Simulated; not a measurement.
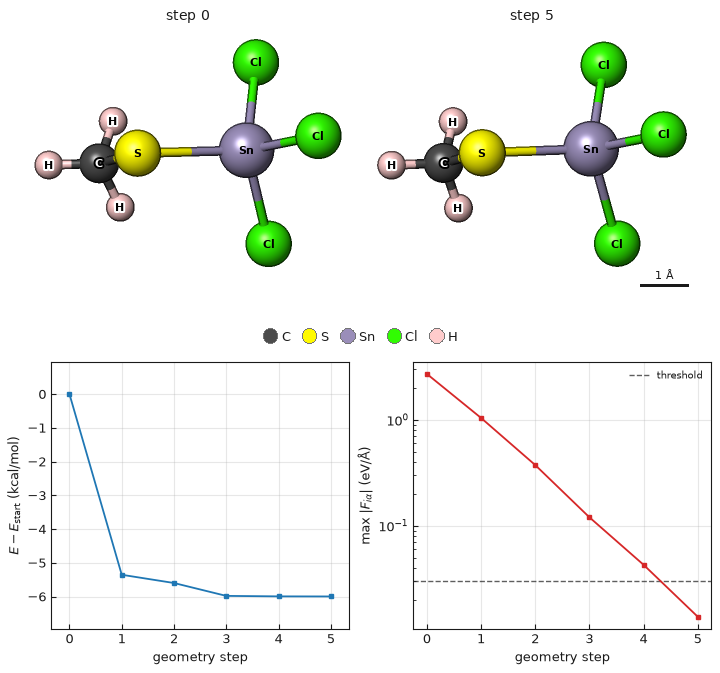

First and last geometry of a relaxation of CH₃Cl₃SSn (coarse preliminary run), with the history of the run. Style: ball-and-stick. Shown at a tilt.

The start comes from a force field.

Level of theory: RKS PBE-D4/def2-SVP. Set-up: force threshold 0.03 eV/Å; at most 200 steps.

### Read the history and describe the run.

It converged. Over 5 geometry steps the energy falls by 6.00 kcal/mol. Largest force component: 2.7 eV/Å at the start, 0.014 eV/Å at the end. The largest move after the best rigid fit is that of an H atom, 0.14 Å. By element the largest moves are H 0.14 Å, Cl 0.11 Å, Sn 0.09 Å, C 0.05 Å, S 0.02 Å. Among the contacts that change: Cl–Sn 2.260 → 2.361 Å, C–H 1.054 → 1.107 Å, C–S 1.804 → 1.841 Å, S–Sn 2.442 → 2.409 Å. Among the angles between lasting bonds that change: S–C–H 113.7° → 105.2°, Cl–Sn–Cl 111.6° → 105.7°, S–C–H 106.9° → 111.5°. Cost: 13 s on 4 threads of Arm Neoverse V2 (shared host).

```json
{"step": "0", "E − E(0), kcal/mol": "0.00", "largest force component, eV/Å": "2.7173"}
{"step": "1", "E − E(0), kcal/mol": "-5.35", "largest force component, eV/Å": "1.0431"}
{"step": "2", "E − E(0), kcal/mol": "-5.60", "largest force component, eV/Å": "0.3744"}
{"step": "3", "E − E(0), kcal/mol": "-5.98", "largest force component, eV/Å": "0.1202"}
{"step": "4", "E − E(0), kcal/mol": "-5.99", "largest force component, eV/Å": "0.0427"}
{"step": "5", "E − E(0), kcal/mol": "-6.00", "largest force component, eV/Å": "0.0138"}
```
